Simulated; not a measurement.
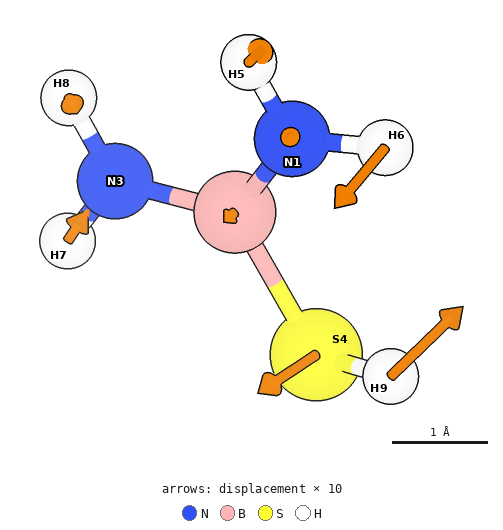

This is a relaxation of BN2H5S. The starting structure is drawn; orange arrows show the displacements, magnified 10 times. The two geometries are superimposed by the best rigid fit.

Style: ball-and-stick. Shown at a tilt.

The start comes from PBE-D4/def2-SVP.

Level of theory: RKS PBE0-D4/def2-TZVP.

Input
```yaml
crystal:
  periodic: [false, false, false]
  atoms:
    - {symbol: N, position_ang: [0.026968, 1.066492, -0.651534]}
    - {symbol: B, position_ang: [-0.015879, -0.106646, 0.152902]}
    - {symbol: N, position_ang: [0.802961, -1.241547, -0.095790]}
    - {symbol: S, position_ang: [-1.157483, -0.214607, 1.618735]}
    - {symbol: H, position_ang: [0.612809, 1.145644, -1.481832]}
    - {symbol: H, position_ang: [-0.384059, 1.949628, -0.359517]}
    - {symbol: H, position_ang: [0.665089, -2.131341, 0.377792]}
    - {symbol: H, position_ang: [1.572512, -1.244211, -0.763020]}
    - {symbol: H, position_ang: [-2.034419, 0.730189, 1.184963]}
basis:
  gaussian: {orbitals: def2-TZVP}
hamiltonian: {xc: pbe0, dispersion: d4}
relax: {f_tol: 0.005, max_steps: 150}
```

What happened in the run?

H9 moves most after the best rigid fit: 0.12 Å. By element the largest moves are H 0.12 Å, S 0.10 Å, N 0.02 Å, B 0.02 Å. Some distances before and after: S4–H9 1.360 → 1.340 Å, B2–S4 1.861 → 1.844 Å, N1–H5 1.019 → 1.004 Å, B2–N3 1.421 → 1.411 Å. Over 7 accepted moves (9 points after the start) the energy falls by 3.49 kJ/mol. The largest force component goes from 0.58 to 0.0024 eV/Å. The line search rejected the trial steps at points 3, 6 of the run, counted from 0.

Timing: the PBE0-D4/def2-TZVP relaxation behind this (9 atoms in its input) took 37 s on 2 threads (processor not recorded). The program was a development build.
